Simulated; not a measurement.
# The crystal structure of CsPbBr₃

CsPbBr₃, trigonal, space group R3̄c (No. 167), a = 8.509 Å and c = 20.242 Å. This is the relaxed structure, by PBE.

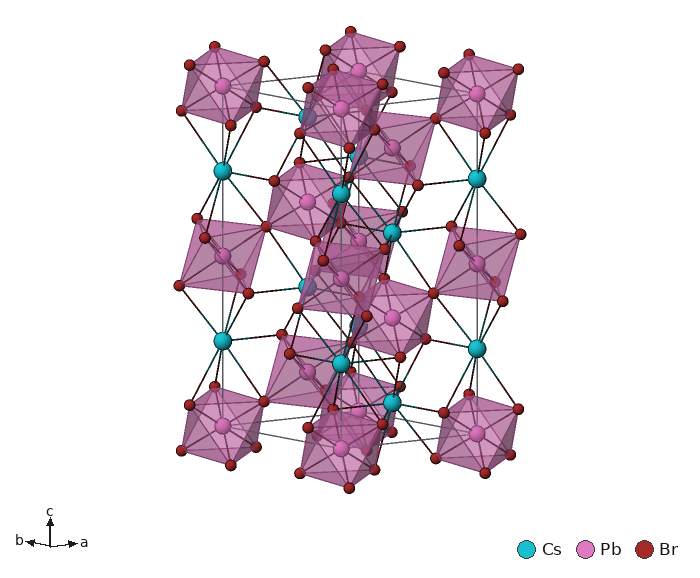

The Pb atoms sit inside the shaded polyhedra. Thin lines mark the conventional cell. Atoms beyond the cell are drawn where they complete the neighbours of those inside.

Around each Cs lie nine Br, three at 3.70 Å and six at 4.21 Å. Each Pb has six Br neighbours, 3.03 Å away, at the corners of an octahedron. The PbBr₆ octahedra share corners with one another. Each Br is bound to three Cs and two Pb. The bonds link all atoms into one three-dimensional net.

With 6 formula units in a cell of 1269.3 Å³ the density is 4.55 g/cm³. This arrangement was built for the calculation; it isn't taken from a measured crystal.

Cost of the run (cell relaxation, PBE, CsPbBr3, 10 atoms, k-mesh 6×6×6, cutoff 420 eV): 16 s of wall time on 8 threads of Arm Neoverse V1, shared host.
